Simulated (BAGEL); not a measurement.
# HF/6-31G(d) (density fitting with qzvpp-jkfit, spherical functions) run of CH4N2OSi (SMILES N#C[SiH](N)O)

Aim: the vertical ionisation energy of CH4N2OSi at HF/6-31G* (density fitting with qzvpp-jkfit, spherical functions), from 2 runs. 

The calculation is run with BAGEL 1.2.2.

1 further run of the same task is left out (set aside as unsound or not needed).

## Step 1: The structure to begin with

The species is CH4N2OSi (9 atoms), meant as a singlet with charge 0. As SMILES, `N#C[SiH](N)O`. The shape is that of a GFN2-xTB optimisation. This is one conformer, not always the lowest.

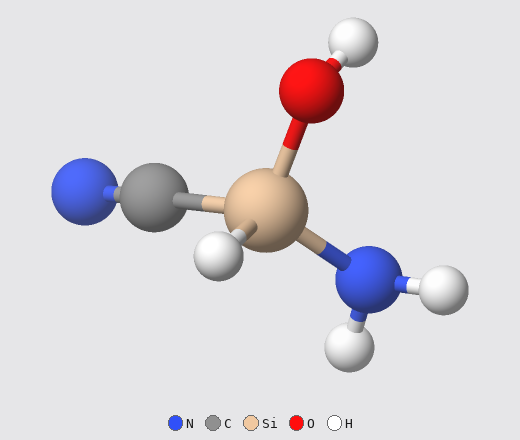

The structure, seen from a chosen angle (nitrogen blue, carbon grey, silicon light orange, oxygen red, hydrogen white).

## Step 2: A single-point energy at HF/6-31G(d) (density fitting with qzvpp-jkfit, spherical functions)

The input, hf.json:

```json
{ "bagel" : [

{
  "title" : "molecule",
  "basis" : "6-31gs.json",
  "df_basis" : "qzvpp-jkfit",
  "angstrom" : true,
  "geometry" : [
    { "atom" : "N", "xyz" : [    2.191590,   -0.756900,    1.703920 ] },
    { "atom" : "C", "xyz" : [    1.414690,   -0.293930,    1.001880 ] },
    { "atom" : "Si", "xyz" : [    0.178550,    0.466290,   -0.184220 ] },
    { "atom" : "N", "xyz" : [   -0.674080,   -0.919520,   -0.747790 ] },
    { "atom" : "O", "xyz" : [   -0.843070,    1.486960,    0.546370 ] },
    { "atom" : "H", "xyz" : [    0.874860,    1.350260,   -1.109270 ] },
    { "atom" : "H", "xyz" : [   -1.483110,   -0.788360,   -1.333970 ] },
    { "atom" : "H", "xyz" : [   -0.160330,   -1.732160,   -1.046420 ] },
    { "atom" : "H", "xyz" : [   -1.499100,    1.187360,    1.169510 ] }
  ]
},
{
  "title" : "hf"
},
{
  "title" : "print",
  "file" : "orbitals.molden",
  "orbitals" : true
}

]}
```

The basis set 6-31G* is read from a file made from the Basis Set Exchange's data (not shown).

Run with:

```console
$ BAGEL_NUM_THREADS=1 BAGEL hf.json > hf.out
```

The program printed:

```text
* using 1 threads per process

  ===============================================================
  ===============================================================

  *** Geometry ***

  { "atom" : "N", "xyz" : [      4.141505,     -1.430334,      3.219942 ] },
  { "atom" : "C", "xyz" : [      2.673377,     -0.555447,      1.893279 ] },
  { "atom" : "Si", "xyz" : [      0.337411,      0.881160,     -0.348125 ] },
  { "atom" : "N", "xyz" : [     -1.273827,     -1.737641,     -1.413118 ] },
  { "atom" : "O", "xyz" : [     -1.593171,      2.809947,      1.032490 ] },
  { "atom" : "H", "xyz" : [      1.653246,      2.551622,     -2.096216 ] },
  { "atom" : "H", "xyz" : [     -2.802672,     -1.489784,     -2.520838 ] },
  { "atom" : "H", "xyz" : [     -0.302980,     -3.273308,     -1.977447 ] },
  { "atom" : "H", "xyz" : [     -2.832888,      2.243785,      2.210054 ] },

  Number of auxiliary basis functions:      506

  Since a DF basis is specified, we compute 2- and 3-index integrals:
    o Being stored without compression. Storage requirement is 0.027 GB

  Number of basis functions:       82
  Number of electrons      :       46

    * METHOD: MOLECULE                             0.23

  *** RHF ***

  === Nuclear Repulsion ===
   210.9964991166

      * DIIS with orbital gradients will be used.

  === RHF iteration (6-31gs.json) ===
      0       -512.56642205          0.02783024           0.06
      1       -512.76287129          0.02098094           0.06
      2       -512.94459248          0.00278836           0.06
      3       -512.94796320          0.00134285           0.06
      4       -512.94883582          0.00016185           0.06
      5       -512.94885581          0.00006041           0.06
      6       -512.94885864          0.00002378           0.06
      7       -512.94885917          0.00000937           0.06
      8       -512.94885925          0.00000416           0.06
      9       -512.94885927          0.00000282           0.07
     10       -512.94885929          0.00000178           0.06
     11       -512.94885929          0.00000049           0.06
     12       -512.94885929          0.00000021           0.06
     13       -512.94885929          0.00000008           0.06
     14       -512.94885929          0.00000003           0.06
     15       -512.94885929          0.00000002           0.06
     16       -512.94885929          0.00000001           0.06
     17       -512.94885929          0.00000000           0.06
    * SCF iteration converged.

    * Permanent dipole moment:
           (    1.293034,     0.120260,     1.106846) a.u.

    * METHOD: HF                                   1.18

    * METHOD: PRINT                                0.01

  ===============================================================
```

Wall time 1.7 s (1 thread of Arm Neoverse V2, shared host); peak memory 0.12 GiB.

## Step 3: The doublet cation at the same level

The input, job.json:

```json
{ "bagel" : [

{
  "title" : "molecule",
  "basis" : "6-31gs.json",
  "df_basis" : "qzvpp-jkfit",
  "angstrom" : true,
  "geometry" : [
    { "atom" : "N", "xyz" : [       2.191590,      -0.756900,       1.703920 ] },
    { "atom" : "C", "xyz" : [       1.414690,      -0.293930,       1.001880 ] },
    { "atom" : "Si", "xyz" : [       0.178550,       0.466290,      -0.184220 ] },
    { "atom" : "N", "xyz" : [      -0.674080,      -0.919520,      -0.747790 ] },
    { "atom" : "O", "xyz" : [      -0.843070,       1.486960,       0.546370 ] },
    { "atom" : "H", "xyz" : [       0.874860,       1.350260,      -1.109270 ] },
    { "atom" : "H", "xyz" : [      -1.483110,      -0.788360,      -1.333970 ] },
    { "atom" : "H", "xyz" : [      -0.160330,      -1.732160,      -1.046420 ] },
    { "atom" : "H", "xyz" : [      -1.499100,       1.187360,       1.169510 ] }
  ]
},

{
  "title" : "uhf",
  "charge" : 1,
  "nopen" : 1
},

{
  "title" : "print",
  "file" : "orbitals.molden",
  "orbitals" : true
}

]}
```

The basis set 6-31G* is read from a file made from the Basis Set Exchange's data (not shown).

Run with:

```console
$ BAGEL_NUM_THREADS=1 BAGEL job.json > job.out
```

The program printed:

```text
* using 1 threads per process

  ===============================================================
  ===============================================================

  *** Geometry ***

  { "atom" : "N", "xyz" : [      4.141505,     -1.430334,      3.219942 ] },
  { "atom" : "C", "xyz" : [      2.673377,     -0.555447,      1.893279 ] },
  { "atom" : "Si", "xyz" : [      0.337411,      0.881160,     -0.348125 ] },
  { "atom" : "N", "xyz" : [     -1.273827,     -1.737641,     -1.413118 ] },
  { "atom" : "O", "xyz" : [     -1.593171,      2.809947,      1.032490 ] },
  { "atom" : "H", "xyz" : [      1.653246,      2.551622,     -2.096216 ] },
  { "atom" : "H", "xyz" : [     -2.802672,     -1.489784,     -2.520838 ] },
  { "atom" : "H", "xyz" : [     -0.302980,     -3.273308,     -1.977447 ] },
  { "atom" : "H", "xyz" : [     -2.832888,      2.243785,      2.210054 ] },

  Number of auxiliary basis functions:      506

  Since a DF basis is specified, we compute 2- and 3-index integrals:
    o Being stored without compression. Storage requirement is 0.027 GB

  Number of basis functions:       82
  Number of electrons      :       46

    * METHOD: MOLECULE                             0.23

  *** Open-shell HF ***

  === Nuclear Repulsion ===
   210.9964991166

      * DIIS with orbital gradients will be used.

  === UHF iteration (6-31gs.json) ===
      0       -512.13108878          0.05505734           0.11
      1       -512.27994715          0.05020329           0.11
      2       -512.34120753          0.04702131           0.11
      3       -512.57640066          0.00467018           0.11
      4       -512.59034528          0.00307912           0.12
      5       -512.59756514          0.00145434           0.11
      6       -512.59961179          0.00055382           0.11
      7       -512.60013336          0.00024167           0.11
      8       -512.60030647          0.00012638           0.11
      9       -512.60036660          0.00007970           0.11
[... 18 lines of this table left out ...]
     28       -512.60039187          0.00000003           0.11
     29       -512.60039189          0.00000002           0.11
     30       -512.60039190          0.00000001           0.11
     31       -512.60039190          0.00000001           0.11
    * SCF iteration converged.

    * S^2 (UHF) is 0.7600

    * Permanent dipole moment:
           (    2.406954,     1.436168,     2.473807) a.u.

    * METHOD: UHF                                  3.72

    * METHOD: PRINT                                0.01

  ===============================================================
```

Run time: 4.2 s. Hardware: 1 thread of Arm Neoverse V2, shared host; peak memory 0.12 GiB.

## Step 4: What came out

At HF/6-31G* (density fitting with qzvpp-jkfit, spherical functions):

| quantity | value |
| --- | --- |
| singlet CH4N2OSi: total energy | -512.94886 Eh |
| singlet CH4N2OSi: dipole moment | 4.34 D |
| singlet CH4N2OSi: HOMO energy | -11.82 eV |
| singlet CH4N2OSi: LUMO energy | 3.41 eV |
| singlet CH4N2OSi: HOMO–LUMO gap | 15.23 eV |
| doublet cation: total energy | -512.60039 Eh |
| doublet cation: ⟨S²⟩ | 0.760 |
| vertical ionisation energy (to the doublet cation) | 9.482 eV |

What this shows: Removing an electron at fixed nuclei costs 9.48 eV (219 kcal/mol). −ε(HOMO) before ionisation, 11.82 eV, is 2.34 eV above this ionisation energy.
